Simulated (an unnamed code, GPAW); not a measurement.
## Optical response of CsGeF3 (model structure)

Wanted: where CsGeF3 (model structure) starts to absorb, how strongly, and its refractive index. The cell was made here by substitution or stacking, whether or not such a phase is known. It was built so: All Pb replaced by Ge in the Pm-3m structure of CsPbF3. The cell is first relaxed with the unnamed code.

Calculated with GPAW 26.7.0; DFT, LDA, plane-wave PAW (GPAW data sets), scalar-relativistic, RPA, optical limit.

### 1. Set-up

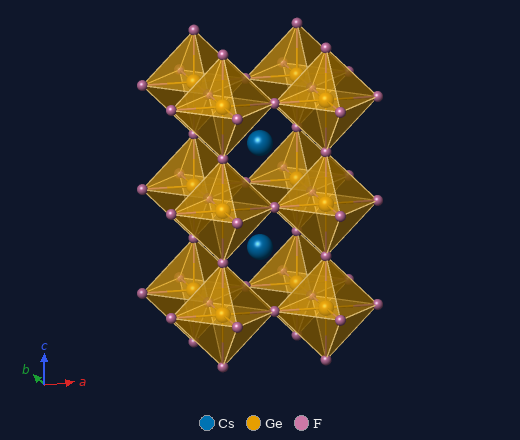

Start, viewed slightly off an axis; caesium blue, germanium orange, fluorine pink. 1×1×2 cells are drawn. Some periodic images of atoms are drawn too.

### 2. Relaxation

Spectra hang on bond lengths, so the cell is first brought to its minimum.

This step: DFT, LDA, plane-wave PAW, default files, scalar-relativistic, relaxation (unnamed code).

Input file input.yaml:

```yaml
crystal:
  lattice:
    - [4.57563722, 0.0, 0.0]
    - [0.0, 4.57563722, 0.0]
    - [0.0, 0.0, 4.57563722]
  atoms:
    - { symbol: Cs, position: [0.5, 0.5, 0.5] }
    - { symbol: Ge, position: [0.0, 0.0, 0.0] }
    - { symbol: F, position: [0.0, 0.0, 0.5] }
    - { symbol: F, position: [0.0, 0.5, 0.0] }
    - { symbol: F, position: [0.5, 0.0, 0.0] }
kpoints:
  mp_grid: { grid: [5, 5, 5] }
scf:
  occupations: { method: fermi_dirac, width: 0.05 }
hamiltonian:
  xc: lda
output:
  forces: true
  stress: true
relax:
  f_tol: 0.02
  max_steps: 50
  cell: {}
```

Run with:

```console
> dft run input.yaml --threads 1 --pin off --max-ram 4096MiB --backend cpu --events-out ev --progress --plain --runs-dir out
```

Numbers of over 12 decimals in the logs are rounded to 6 here.

Output:

```text
Engine: dft, x86_64-unknown-linux-gnu
Pseudopotentials: kind: paw
Pseudopotential: Cs, paw, valence charge 9, recommended cutoff 420 eV (normal), Cs.paw
Pseudopotential: Ge, paw, valence charge 14, recommended cutoff 420 eV (normal), Ge.paw
Pseudopotential: F, paw, valence charge 7, recommended cutoff 420 eV (normal), F.paw
Functional definition: SPW92
  exchange = slater_x
  correlation = pw_c
Crystal: 5 atoms, lattice volume = 95.798 Å³
Basis set: ecut = 420 eV, 1863 PW (Γ)
Bands: 27, of which v1, the nominal top of the filled ones, is band 22 counted from 1 (21 counted from 0)
Symmetry: 48 space group operations
Space group: Pm-3m (ITA 221), of the structure as read, at distance tolerance 4.6e-5 Å
k-points: 10 of 125
Non-local potential: Cs, projectors of the file, l = 0: 3, l = 1: 2, l = 2: 2, l = 3: 2
Non-local potential: Ge, projectors of the file, l = 0: 2, l = 1: 2, l = 2: 3, l = 3: 1
Non-local potential: F, projectors of the file, l = 0: 2, l = 1: 2, l = 2: 1
PAW form: soft (Blöchl's): semilocal exchange-correlation on the pseudo side does not see the compensation charge
PAW frozen core: Cs, regenerated for the run's functional, and the local potential with it (the file was generated under x = pbe(κ = 0.804, μ = 0.219515), c = pbe(β = 0.066725))
PAW frozen core: Ge, regenerated for the run's functional, and the local potential with it (the file was generated under x = pbe(κ = 0.804, μ = 0.219515), c = pbe(β = 0.066725))
PAW frozen core: F, regenerated for the run's functional, and the local potential with it (the file was generated under x = pbe(κ = 0.804, μ = 0.219515), c = pbe(β = 0.066725))
PAW one-centre angular grid: Cs, 194 points (default); XC on 64 Gauss nodes
PAW one-centre angular grid: Ge, 590 points (default); XC on 64 Gauss nodes
PAW one-centre angular grid: F, 110 points (default); XC on 64 Gauss nodes
Initial density: superposition of atomic densities (neutral atoms: chi_scale 0, normalization atom), corrected by the library's trained network
Initial wavefunctions: pseudopotential atomic-orbital guess
Functional: x = slater, c = lda
SCF iter   1: F=—  HF=-12105.171537 eV  |F-HF|=—  |Δ(HF+E_count)|=         —  Δρ=1.55e-2  dr2=1.73e-1  ethr=1.77e-3  ⟨swp⟩=6.0  Hψ=1195  notcnv=0
preconditioner: auto → Resta (q_TF=auto, 2.396 Å⁻¹)  ε∞=3.1  [insulator: Δε(μ)=2.822 eV  Ē_g=17.463 eV  σ=0.050 eV  W_gap=1.00  n_scr=26 (ndim 8)  ℏωp=25.2 eV  f_vac=0.046  D(μ)=0.00/eV (n_scr^D=0)  ε∞_Penn≈3.1]
SCF iter   2: F=—  HF=-12105.130869 eV  |F-HF|=—  |Δ(HF+E_count)|=   4.07e-2  Δρ=6.17e-3  dr2=1.54e-2  ethr=3.94e-4  ⟨swp⟩=2.1  Hψ=557  notcnv=0  defer=10
SCF iter   3: F=—  HF=-12105.126815 eV  |F-HF|=—  |Δ(HF+E_count)|=   4.05e-3  Δρ=1.66e-3  dr2=1.80e-3  ethr=3.49e-5  ⟨swp⟩=2.0  Hψ=465  notcnv=0  defer=10
SCF iter   4: F=—  HF=-12105.126412 eV  |F-HF|=—  |Δ(HF+E_count)|=   4.03e-4  Δρ=3.07e-4  dr2=1.01e-4  ethr=4.09e-6  ⟨swp⟩=2.2  Hψ=461  notcnv=0  defer=10
SCF iter   5: F=—  HF=-12105.126374 eV  |F-HF|=—  |Δ(HF+E_count)|=   3.75e-5  Δρ=1.19e-4  dr2=1.33e-5  ethr=2.28e-7  ⟨swp⟩=2.0  Hψ=474  notcnv=0  defer=10
SCF iter   6: F=—  HF=-12105.126376 eV  |F-HF|=—  |Δ(HF+E_count)|=   2.01e-6  Δρ=1.88e-5  dr2=3.99e-7  ethr=3.03e-8  ⟨swp⟩=2.7  Hψ=461  notcnv=0  defer=10
SCF iter   7: F=-12105.126376 eV  HF=-12105.126376 eV  |F-HF|=8.97e-10  |Δ(HF+E_count)|=   6.25e-8  Δρ=3.74e-6  dr2=1.73e-8  ethr=2.27e-10  ⟨swp⟩=4.6  Hψ=943  notcnv=0
SCF 1 converged in 7 iterations: F = -12105.126376 eV  dr2 = 1.73e-8
  greatest PAW one-centre occupation: 0.999 electrons in one spin orbital (limit 2), on the Ge atom at site 1 (counted from 0), in its partial waves of l = 2
relax step   1: F+E_penalty+E_count = -12105.12637607 eV  Δ(F+E_penalty+E_count) = +0.000e0 eV  max|allowed force component| = 7.455e-29 eV/Å  Δτ_max = 0.0000 Å  P = -6.039 GPa  Ω = 95.798 Å³  (7 SCF iters, dr2 threshold 1.00e-7 eV, accepted)
Crystal: 5 atoms, lattice volume = 85.365 Å³
Basis set: ecut = 420 eV, 1743 PW (Γ)
Initial density: handed on by an earlier stage of this run
Initial wavefunctions: those handed on with the density
iter 1 solved again at ethr=2.99e-4 eV; its pass at ethr=3.10e-3 eV (dr2=1.32e-1 eV) is discarded
SCF iter   1: F=—  HF=-12105.419333 eV  |F-HF|=—  |Δ(HF+E_count)|=         —  Δρ=1.09e-2  dr2=1.32e-1  ethr=2.99e-4  ⟨swp⟩=1.3  Hψ=1421  notcnv=0
preconditioner: auto → Resta (q_TF=auto, 2.443 Å⁻¹)  ε∞=3.2  [insulator: Δε(μ)=2.561 eV  Ē_g=18.155 eV  σ=0.050 eV  W_gap=1.00  n_scr=18 (ndim 8)  ℏωp=26.7 eV  f_vac=0.018  D(μ)=0.00/eV (n_scr^D=0)  ε∞_Penn≈3.2]
SCF iter   2: F=—  HF=-12105.381129 eV  |F-HF|=—  |Δ(HF+E_count)|=   3.82e-2  Δρ=6.72e-3  dr2=1.76e-2  ethr=2.99e-4  ⟨swp⟩=2.3  Hψ=462  notcnv=0
SCF iter   3: F=—  HF=-12105.375188 eV  |F-HF|=—  |Δ(HF+E_count)|=   5.94e-3  Δρ=2.26e-3  dr2=5.25e-3  ethr=3.99e-5  ⟨swp⟩=2.1  Hψ=503  notcnv=0  defer=4
SCF iter   4: F=—  HF=-12105.373133 eV  |F-HF|=—  |Δ(HF+E_count)|=   2.05e-3  Δρ=1.05e-3  dr2=1.08e-3  ethr=1.19e-5  ⟨swp⟩=1.7  Hψ=353  notcnv=0  defer=5
SCF iter   5: F=—  HF=-12105.372651 eV  |F-HF|=—  |Δ(HF+E_count)|=   4.82e-4  Δρ=2.27e-4  dr2=5.27e-5  ethr=2.45e-6  ⟨swp⟩=2.0  Hψ=475  notcnv=0  defer=5
SCF iter   6: F=—  HF=-12105.372625 eV  |F-HF|=—  |Δ(HF+E_count)|=   2.53e-5  Δρ=3.66e-5  dr2=9.72e-7  ethr=1.20e-7  ⟨swp⟩=2.0  Hψ=481  notcnv=0  defer=5
SCF iter   7: F=-12105.372625 eV  HF=-12105.372625 eV  |F-HF|=8.51e-9  |Δ(HF+E_count)|=   5.54e-8  Δρ=4.18e-6  dr2=1.49e-8  ethr=1.14e-9  ⟨swp⟩=4.0  Hψ=900  notcnv=0
SCF 2 converged in 7 iterations: F = -12105.372625 eV  dr2 = 1.49e-8
relax step   2: F+E_penalty+E_count = -12105.37262542 eV  Δ(F+E_penalty+E_count) = -2.462e-1 eV  max|allowed force component| = 3.869e-30 eV/Å  Δτ_max = 0.0000 Å  P = +0.232 GPa  Ω = 85.365 Å³  energy of the carried Pulay correction = +3.718e-2 eV  (7 SCF iters, dr2 threshold 5.00e-7 eV, accepted)
Crystal: 5 atoms, lattice volume = 85.710 Å³
iter 1 solved again at ethr=3.30e-7 eV; its pass at ethr=3.10e-3 eV (dr2=1.45e-4 eV) is discarded
SCF iter   1: F=—  HF=-12105.371587 eV  |F-HF|=—  |Δ(HF+E_count)|=         —  Δρ=3.69e-4  dr2=1.60e-4  ethr=3.30e-7  ⟨swp⟩=2.0  Hψ=1292  notcnv=0
preconditioner: auto → Resta (q_TF=auto, 2.441 Å⁻¹)  ε∞=3.2  [insulator: Δε(μ)=2.664 eV  Ē_g=18.120 eV  σ=0.050 eV  W_gap=1.00  n_scr=18 (ndim 8)  ℏωp=26.6 eV  f_vac=0.026  D(μ)=0.00/eV (n_scr^D=0)  ε∞_Penn≈3.2]
SCF iter   2: F=—  HF=-12105.371540 eV  |F-HF|=—  |Δ(HF+E_count)|=   4.68e-5  Δρ=2.33e-4  dr2=2.28e-5  ethr=3.30e-7  ⟨swp⟩=2.6  Hψ=443  notcnv=0
SCF iter   3: F=—  HF=-12105.371533 eV  |F-HF|=—  |Δ(HF+E_count)|=   6.86e-6  Δρ=7.75e-5  dr2=6.95e-6  ethr=5.18e-8  ⟨swp⟩=2.3  Hψ=419  notcnv=0
SCF iter   4: F=-12105.371530 eV  HF=-12105.371530 eV  |F-HF|=1.64e-11  |Δ(HF+E_count)|=   3.38e-6  Δρ=1.21e-5  dr2=7.06e-8  ethr=3.06e-10  ⟨swp⟩=3.0  Hψ=1145  notcnv=0
SCF 3 converged in 4 iterations: F = -12105.371530 eV  dr2 = 7.06e-8
relax step   3: F+E_penalty+E_count = -12105.37153001 eV  Δ(F+E_penalty+E_count) = +1.095e-3 eV  max|allowed force component| = 8.119e-31 eV/Å  Δτ_max = 0.0000 Å  P = -0.042 GPa  Ω = 85.710 Å³  energy of the carried Pulay correction = +3.589e-2 eV  (4 SCF iters, dr2 threshold 1.34e-7 eV, accepted)
[...]
relax step   4: F+E_penalty+E_count = -12105.35161774 eV  Δ(F+E_penalty+E_count) = +1.991e-2 eV  max|allowed force component| = 3.758e-30 eV/Å  Δτ_max = 0.0000 Å  P = -0.500 GPa  Ω = 85.710 Å³  stress off target by 5.00e-1 GPa  SCF on the basis re-selected at this cell (its energy is not comparable with the rows above)  (7 SCF iters)
[...]
relax step   5: F+E_penalty+E_count = -12105.35489986 eV  Δ(F+E_penalty+E_count) = -3.282e-3 eV  max|allowed force component| = 2.319e-29 eV/Å  Δτ_max = 0.0000 Å  P = +0.008 GPa  Ω = 85.093 Å³  energy of the carried Pulay correction = +2.329e-3 eV  (4 SCF iters, dr2 threshold 5.00e-7 eV, accepted)
iter 1 solved again at ethr=1.79e-7 eV; its pass at ethr=3.10e-3 eV (dr2=7.89e-5 eV) is discarded
SCF iter   1: F=—  HF=-12105.353079 eV  |F-HF|=—  |Δ(HF+E_count)|=         —  Δρ=7.48e-5  dr2=7.75e-7  ethr=1.79e-7  ⟨swp⟩=2.9  Hψ=1852  notcnv=0
preconditioner: auto → Resta (q_TF=auto, 2.444 Å⁻¹)  ε∞=3.2  [insulator: Δε(μ)=2.639 eV  Ē_g=18.158 eV  σ=0.050 eV  W_gap=1.00  n_scr=18 (ndim 8)  ℏωp=26.7 eV  f_vac=0.019  D(μ)=0.00/eV (n_scr^D=0)  ε∞_Penn≈3.2]
SCF iter   2: F=—  HF=-12105.353082 eV  |F-HF|=—  |Δ(HF+E_count)|=   2.53e-6  Δρ=3.49e-5  dr2=2.89e-7  ethr=1.76e-9  ⟨swp⟩=2.2  Hψ=435  notcnv=0
SCF iter   3: F=—  HF=-12105.353082 eV  |F-HF|=—  |Δ(HF+E_count)|=   2.71e-9  Δρ=1.52e-5  dr2=6.23e-8  ethr=6.57e-10  ⟨swp⟩=2.0  Hψ=350  notcnv=0
SCF iter   4: F=—  HF=-12105.353082 eV  |F-HF|=—  |Δ(HF+E_count)|=   1.08e-8  Δρ=1.46e-6  dr2=1.42e-9  ethr=1.42e-10  ⟨swp⟩=2.0  Hψ=440  notcnv=0
SCF iter   5: F=—  HF=-12105.353082 eV  |F-HF|=—  |Δ(HF+E_count)|=  2.49e-10  Δρ=2.72e-7  dr2=2.96e-11  ethr=1.00e-12  ⟨swp⟩=3.4  Hψ=1070  notcnv=0
SCF iter   6: F=-12105.353082 eV  HF=-12105.353082 eV  |F-HF|=1.82e-12  |Δ(HF+E_count)|=  2.73e-11  Δρ=7.19e-8  dr2=2.39e-12  ethr=1.00e-12  ⟨swp⟩=4.0  Hψ=868  notcnv=0
SCF 6 converged in 6 iterations: F = -12105.353082 eV  dr2 = 2.39e-12
relax step   6: F+E_penalty+E_count = -12105.35308193 eV  Δ(F+E_penalty+E_count) = +1.818e-3 eV  max|allowed force component| = 1.683e-29 eV/Å  Δτ_max = 0.0000 Å  P = -0.022 GPa  Ω = 85.093 Å³  stress off target by 2.23e-2 GPa  SCF on the basis re-selected at this cell (its energy is not comparable with the rows above)  (6 SCF iters)
basis re-selected at this cell: Δ(F+E_penalty+E_count) = +1.818e-3 eV, ΔP = -0.030 GPa vs the last step (what re-selecting the basis moved, of the pressure what is left beyond the Pulay correction that the steps carried, after the strain that the cell walked since its last selection, with what the two solves' SCF thresholds leave and, on support functions, any second-order correction that the steps lacked; it is no m [...]
SCF converged after 6 iterations
Free energy (F): -12105.353082 eV
Harris-Foulkes:  -12105.353082 eV  (|F-HF|=1.82e-12)
Internal energy: -12105.353082 eV  (E = F + TS)
E sigma→0 (E₀):  -12105.353082 eV
Fermi energy:    7.896661 eV
--- Per-component energies (eV) ---
  E_band       = -276.066442
  E_kinetic    = 868.216271
  E_local      = -4674.417428  (includes V_loc(G=0)·N_el)
  E_nonlocal   = 673.746743
  E_hartree    = 1938.460672
  E_xc         = -483.444742
  E_vxc        = -496.232045  (∫ρ·V_xc dr)
  E_paw        = -7397.305105  (= ΣΔE_a)
  E_vpaw       = -524.308200  (= ΣTr[D̂ρ^β])
  E_aug_tail   = 0.006866  (compensation charges beyond the density's cutoff)
  E_ewald      = -3033.134996
  E_core_change = 2.518638  (= ΣΔE_core)
  E_smearing   = -0.000000  (= −TS)
  E_closure    = 0.000000  (closes the sum)
  Σ components = -12105.353082   (vs F -12105.353082, Δ=0.00e0)
--- Forces (eV/Å), atoms counted from 1 ---
  atom   1  Cs    -0.00000000     0.00000000     0.00000000
  atom   2  Ge    -0.00000000    -0.00000000     0.00000000
  atom   3  F      0.00000000     0.00000000    -0.00000000
  atom   4  F     -0.00000000    -0.00000000    -0.00000000
  atom   5  F     -0.00000000     0.00000000     0.00000000
  max |Σ_I F_I| component: 2.10e-29 eV/Å
--- Stress (GPa, compression-positive) ---
       -0.022267       0.000000      -0.000000
        0.000000      -0.022267       0.000000
       -0.000000       0.000000      -0.022267
  P = ⅓ Tr σ = -0.0223 GPa (-0.223 kbar)
--- Relaxed structure (4 steps of the walk, 4 accepted, 2 SCFs on fresh bases) ---
  F+E_penalty+E_count = -12105.35308193 eV   max|allowed force component| = 1.683e-29 eV/Å   (the final SCF, on the basis selected at the relaxed cell)
  cell:  # Å, volume = 85.0926 Å³
    - [4.398425, 0, 0]
    - [0, 4.398425, 0.0]
    - [0, 0.0, 4.398425]
  atoms:
    - { symbol: Cs, position: [0.500000, 0.500000, 0.5] }
    - { symbol: Ge, position: [0, 0, 0] }
    - { symbol: F, position: [0, 0, 0.5] }
    - { symbol: F, position: [0, 0.500000, 0] }
    - { symbol: F, position: [0.500000, 0, 0] }
```

Run time: 8 s. Hardware: 1 thread of Intel Xeon Platinum 8488C (Sapphire Rapids), shared host; peak memory 0.38 GiB.

Step by step:

```
step  energy less that of the first step (eV)  largest force component (eV/Å)  pressure (GPa)  volume (Å³)
   1                                   0.0000                          0.0000           -6.04        95.80
   2                                  -0.2462                          0.0000            0.23        85.37
   3                                  -0.2452                          0.0000           -0.04        85.71
  4*                                  -0.2252                          0.0000           -0.50        85.71
   5                                  -0.2285                          0.0000            0.01        85.09
  6*                                  -0.2267                          0.0000           -0.02        85.09
```

Relaxation steps marked * repeat the geometry before them on a plane-wave basis chosen anew for their cell, so energy and pressure can jump there.

The run keeps the 48 symmetry operations that it works with, so distortions that break them were not tested.

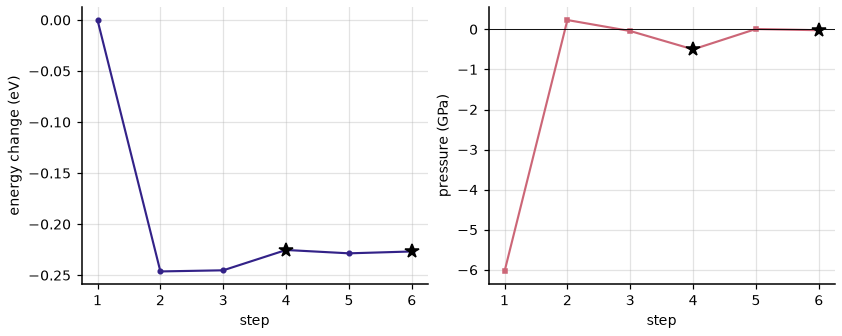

Energy and pressure along the relaxation. Stars mark steps on a basis chosen anew.

| conventional cell, symmetrised | before | after | change |
| --- | --- | --- | --- |
| a (Å) | 4.576 | 4.398 | -3.9 % |
| b (Å) | 4.576 | 4.398 | -3.9 % |
| c (Å) | 4.576 | 4.398 | -3.9 % |
| volume (Å³/atom) | 19.16 | 17.02 | -11.2 % |

Final coordinates:

```
Cs Ge F
1.0
     4.39843    0.00000    0.00000
     0.00000    4.39843    0.00000
     0.00000    0.00000    4.39843
Cs Ge F
1 1 3
Direct
  0.50000 0.50000 0.50000
  0.00000 0.00000 0.00000
  0.00000 0.00000 0.50000
  0.00000 0.50000 0.00000
  0.50000 0.00000 0.00000
```

The relaxation ends with a pressure of -0.02 GPa.

(Part 1 of 3 ends here.)

[Machine, clock and banner lines and Python warnings are left out of the logs.]

[Logs are printed without paths, hosts, clocks, repeated set-up lines and the standing remarks that a program may print on its own settings, such as how far it seeks lower states.]

[Hosts, paths, dates, database ids (printed as entryN), source tags and the programs' standing remarks are cut or masked in the printed files.]
